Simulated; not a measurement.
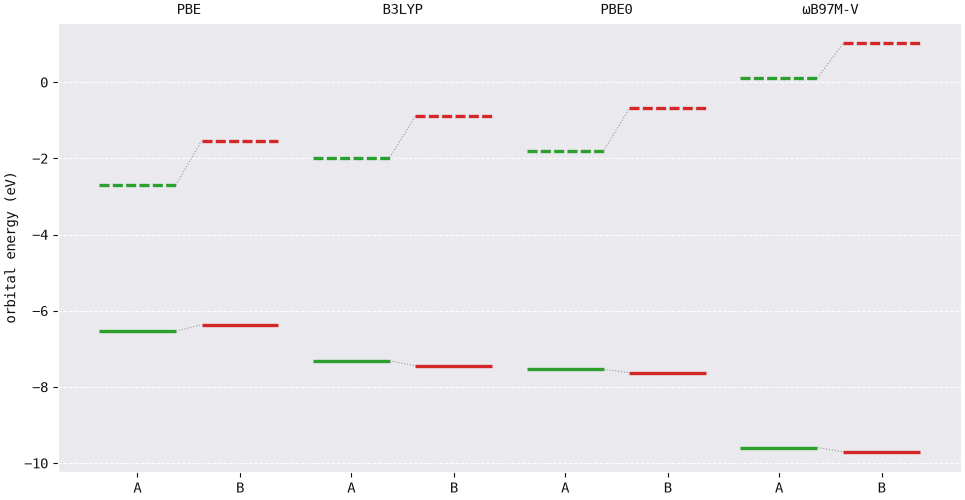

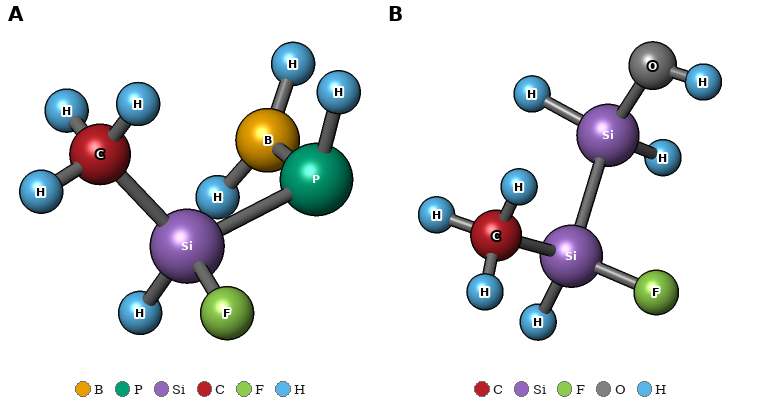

One change: A, CH₇BFPSi (SMILES BP[Si@H](C)F), becomes B, CH₇FOSi₂ (SMILES C[Si@H](F)[SiH2]O). BPH₃ (bound through P) on Si is replaced by SiH₃O (bound through Si). HOMO (solid) and LUMO (dashed) computed in def2-TZVPP at PBE0-D4/def2-TZVP geometries, both minima by their frequencies, gas phase. Empty levels above zero depend strongly on the basis.

Q: What does the change do to HOMO and LUMO?

A: PBE: the HOMO rises by 0.16 eV, the LUMO rises by 1.15 eV, and the separation goes from 3.84 to 4.82 eV. B3LYP: the HOMO falls by 0.14 eV, the LUMO rises by 1.08 eV, and the separation goes from 5.33 to 6.55 eV. PBE0: the HOMO falls by 0.09 eV, the LUMO rises by 1.11 eV, and the separation goes from 5.73 to 6.94 eV. ωB97M-V: the HOMO falls by 0.11 eV, the LUMO rises by 0.91 eV, and the separation goes from 9.70 to 10.72 eV.

Q: Do the functionals agree on the effect?

A: Not on every direction; the HOMO shift lies between −0.14 and 0.16 eV and the LUMO shift between 0.91 and 1.15 eV, while the separations themselves differ by up to 5.9 eV between functionals.

Known limits of this run: one conformer of each flexible molecule.
